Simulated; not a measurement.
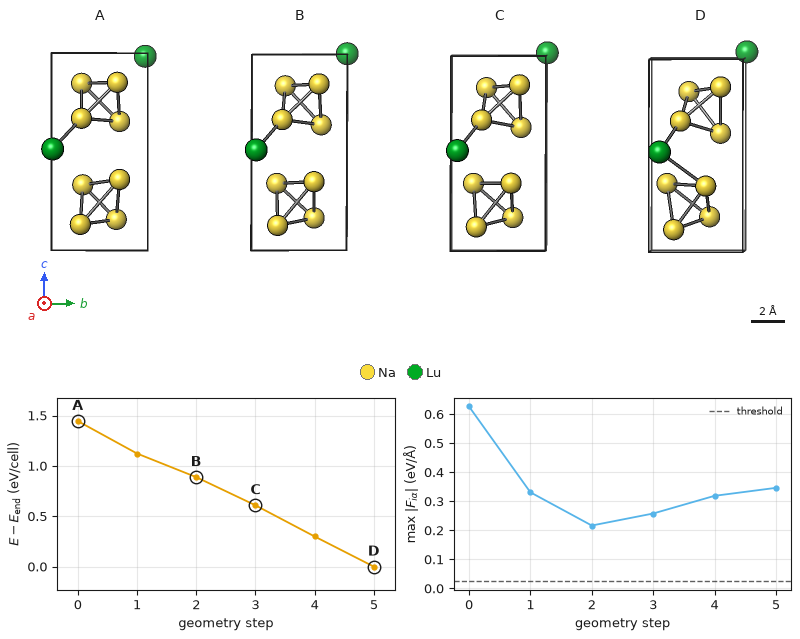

Frames of a relaxation of a crystal of Na₄Lu (a generated structure, set up in P1) (coarse preliminary run), marked on the history of the run. A ball-and-stick model of the cell of the calculation, seen along the a axis.

The calculation used DFT PBE, scalar-relativistic, plane waves, PAW.

Input
```yaml
crystal:
  lattice:
    - [6.1478879617, -0.1039716256, -0.1039777124]
    - [-0.1039716256, 5.93512875, -0.0014633001]
    - [-0.2079554247, -0.0029266002, 12.1519719021]
  atoms:
    - { symbol: Na, position: [0.7237060236, 0.7063520074, 0.3600109791] }
    - { symbol: Na, position: [0.709014562, 0.6832275879, 0.8517843815] }
    - { symbol: Na, position: [0.3167463515, 0.3244250961, 0.3324500776] }
    - { symbol: Na, position: [0.3036722027, 0.3123067695, 0.8464109812] }
    - { symbol: Na, position: [0.305346626, 0.6717552477, 0.1573090147] }
    - { symbol: Na, position: [0.3104702732, 0.7067371728, 0.6534006617] }
    - { symbol: Na, position: [0.6680359191, 0.2992958149, 0.1319813684] }
    - { symbol: Na, position: [0.6789882597, 0.310907821, 0.6693482514] }
    - { symbol: Lu, position: [0.0139650199, -0.0275278807, -0.0162171289] }
    - { symbol: Lu, position: [-0.0299452377, 0.0125203636, 0.5135214133] }
basis:
  ecutwfc: 420
kpoints:
  mp_grid: { grid: [4, 4, 2] }
hamiltonian:
  xc: pbe
scf:
  occupations: { method: gaussian, width: 0.2 }
  lower_state_search: "off"
output:
  forces: true
  stress: true
  eigenvalues: true
relax:
  adjacent_minimum: "off"
  f_tol: 0.025
  max_steps: 60
  cell: { stress_tol: 0.25 }
```

Launched with:
```bash
dft run input.yaml --threads 1 --pin off --max-ram 2560MiB --backend cpu --events-out ev --progress --plain --runs-dir out
```

> Describe the path.

The run was cut off at its time limit before the relaxation converged, so the last structure is only a point on the way. Over 5 geometry steps the energy falls by 1.445 eV per cell of the calculation. The largest force component goes from 0.63 to 0.35 eV/Å. The pressure goes from 0.19 to −0.28 GPa. The largest move relative to the cell is that of Na3, 0.95 Å roughly along [1 −3 0]. Largest moves by element: Na 0.95 Å, Lu 0.74 Å. The drawn cell changes as follows: a 6.150 → 6.192 Å (+0.7 %), b 5.936 → 5.795 Å (−2.4 %), c 12.154 → 11.877 Å (−2.3 %), α 90.0° → 89.7°, β 91.9° → 94.1°, γ 92.0° → 95.2°; the volume changes by −4.5 %. Among the contacts that change: Na1–Lu10 4.794 → 3.676 Å, Na7–Lu9 4.707 → 3.722 Å, Na1–Lu10 (another image) 2.949 → 3.670 Å, Na2–Lu9 2.935 → 3.496 Å. Among the angles between lasting bonds that change: Na3–Lu10–Na8 115.6° → 150.4°, Na3–Lu10–Na6 102.9° → 71.4°, Na5–Na3–Lu10 141.8° → 110.8°. The space group stays P1 (No. 1). The run took 5.6 min on 1 thread of Intel(R) Xeon(R) Platinum 8223CL CPU @ 3.00GHz (Skylake/Cascade Lake), with other jobs on the host, peak memory 0.93 GiB. From step 0 to 2: Na3 moves most (0.38 Å), volume −1.5 %, energy −0.557 eV per cell of the calculation. From step 2 to 3: Na3 moves most (0.19 Å), volume −0.9 %, energy −0.279 eV per cell of the calculation. From step 3 to 5: Na3 moves most (0.39 Å), volume −2.2 %, energy −0.609 eV per cell of the calculation.
